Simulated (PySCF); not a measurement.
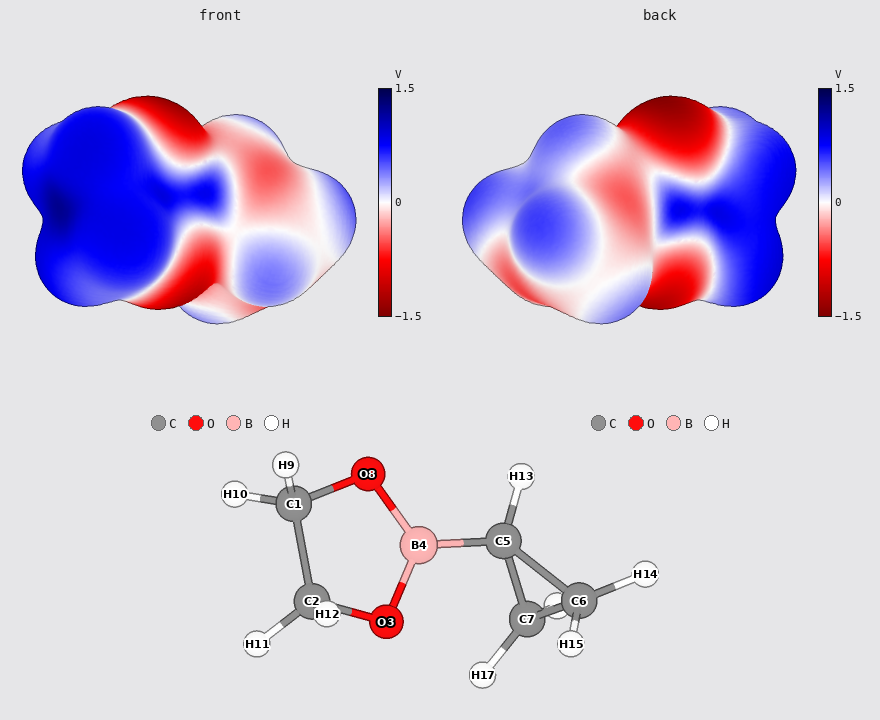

Figure 1: C$_{5}$H$_{9}$BO$_{2}$ (SMILES C1COB(C2CC2)O1). The molecular electrostatic potential painted on the density surface at 0.002 e/bohr³, seen from the front and from behind; red is negative and blue positive. The bare structure is drawn below in the same view.

Geometry: PBE0-D3(BJ)/def2-SVP.

All numbers below come from B3LYP/def2-SVPD, SCF density, gas phase in PySCF 2.14.0.

Input

```
{"job": {"kind": "uv", "xc": "B3LYP", "basis": "def2-SVPD", "ip": true, "dynamic": true}, "charge": 0, "multiplicity": 1}
C      2.318027     0.855961    -0.431700
C      1.937113    -0.517329    -1.020145
O      0.636828    -0.775282    -0.524384
B      0.180863     0.358741     0.099177
C     -1.240157     0.480456     0.693006
C     -2.393159    -0.187346    -0.032115
C     -1.904079    -0.765087     1.245219
O      1.118918     1.354538     0.131478
H      2.693083     1.557230    -1.193496
H      3.084557     0.773662     0.357452
H      2.623854    -1.318797    -0.705757
H      1.912822    -0.507055    -2.123106
H     -1.475659     1.419166     1.203005
H     -3.352873     0.336305    -0.031247
H     -2.167615    -0.718775    -0.960653
H     -2.523198    -0.650740     2.139074
H     -1.334312    -1.697336     1.204317
```

Run with:

```sh
OMP_NUM_THREADS=1 python probes_run.py task.json out
```

### Describe the electrostatic potential map.

The most negative region (about −1.4 V, or −32 kcal/mol for a unit charge) lies over O8, the most positive (about +1.1 V, or +25 kcal/mol for a unit charge) over C1 and C2. O8 is a likely acceptor of a hydrogen bond.

### What dipole moment does the calculation give?

Its dipole moment is 1.47 D.

Cost: the TDDFT B3LYP/def2-SVPD run behind this (17 atoms in its input) took 9 min of wall time on one thread of Arm Neoverse N1, with a peak memory of 1.1 GiB. The host was shared with other jobs, which can slow a run.
